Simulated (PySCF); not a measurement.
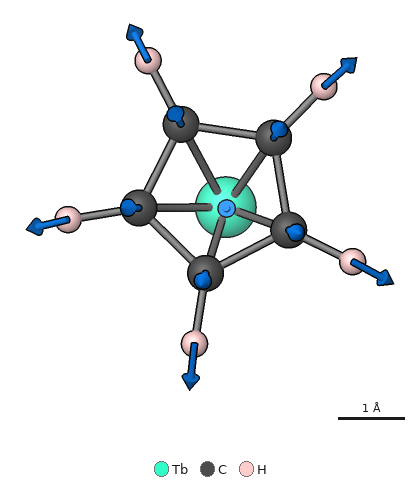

This is a relaxation of C5H5Tb (charge +3). The starting structure is drawn; blue arrows show the displacements, magnified 30 times. The two geometries are superimposed by the best rigid fit.

The picture is a ball-and-stick view, seen face on.

Level of theory: RKS PBE0, Tb lcecp-2-SVP with ECP53, C def2-SVP, H def2-SVP; non-relativistic Hamiltonian with scalar-relativistic core potentials; density fitting in PySCF. Settings: symmetry kept (C5v).

> Atoms of which element are displaced furthest, and by how much?

Hydrogen: up to 0.028 Å, against 0.020 Å for carbon.

> What happened in the run?

Over 6 geometry steps the energy falls by 0.051 eV. Largest force component: 0.86 eV/Å at the start, 0.006 eV/Å at the end. The largest moves after the best rigid fit, 0.028 Å, are those of H atoms. Largest moves by element: H 0.028 Å, C 0.020 Å, Tb 0.016 Å. Some distances before and after: C–Tb 2.440 → 2.474 Å, C–H 1.091 → 1.105 Å, C–C 1.422 → 1.432 Å. Bond angles that change, for instance: Tb–C–H 122.4° → 120.3°.

Timing: the PySCF run behind this (11 atoms in its input) took 67 s on 2 threads of Intel Xeon 6975P-C (Granite Rapids). The host was shared with other jobs.
